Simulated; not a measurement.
# Is the response still linear at 0.3 V/Å? honeycomb BAs 3 layers, AA'

The dipole of a slab grows in proportion to a weak field along its normal. Does the weak-field slope carry to a strong field?

**Method.** Plane waves with PAW datasets (the program's set soft_1), PBE-D3(BJ); atoms held at their relaxed places, 18 Å of vacuum, dipole correction, cell area 9.84 Å², 18×18 k-points, smearing 0.02585 eV. Without field the slab has a gap of 0.69 eV.

```tsv
run	field (V/Å)	dipole (e·Å)
run 1	−0.10	−0.05096
run 2	0.00	0.00000
run 3	0.10	0.05096
run 4	0.30	?
```

**Question.** What value belongs in the row marked “?”, and how far can the other rows tell?

A least-squares line through the 3 rows shown has slope 0.509600 and intercept 0.000000; no row lies more than 0.00001 e·Å off it. A perfect conductor with that slope would be 180.95 × 0.50960 / 9.84 = 9.37 Å thick. At 0.30 it gives 0.509600 × 0.30 + 0.000000 = 0.15288 e·Å, beyond the rows fitted. Rounding and scatter of the rows alone allow about ±0.00001 e·Å there.

The run itself gives 0.15402 e·Å: a miss of +0.00114 e·Å. That is under 1 % of the induced dipole, so the response is still linear.

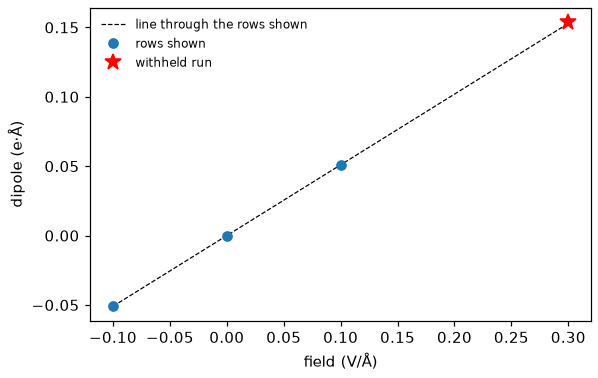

The fit and the withheld run.

**Limits.** Ions are held, so this is the electronic response. Of the series that stay linear within 1 %, this collection keeps about one in seven, and it keeps all that bend.

Wall times in the study that this comes from, which may hold more runs than are used here (PBE-D3(BJ), BAs, 6 atoms, cutoff 420 eV), all on 2 threads of AMD EPYC 9R14 (Zen 4), shared host:

| run | k-mesh | runs | wall time |
| --- | --- | --- | --- |
| cell relaxation | 12×12×1 | 1 | 82 s |
| SCF, bands and DOS | 18×18×1 | 1 | 17 s |
| SCF and bands | 18×18×1 | 4 | 18 to 19 s each |

[Logs are printed without paths, hosts, clocks, repeated set-up lines and the standing remarks that a program may print on its own settings, such as how far it seeks lower states.]
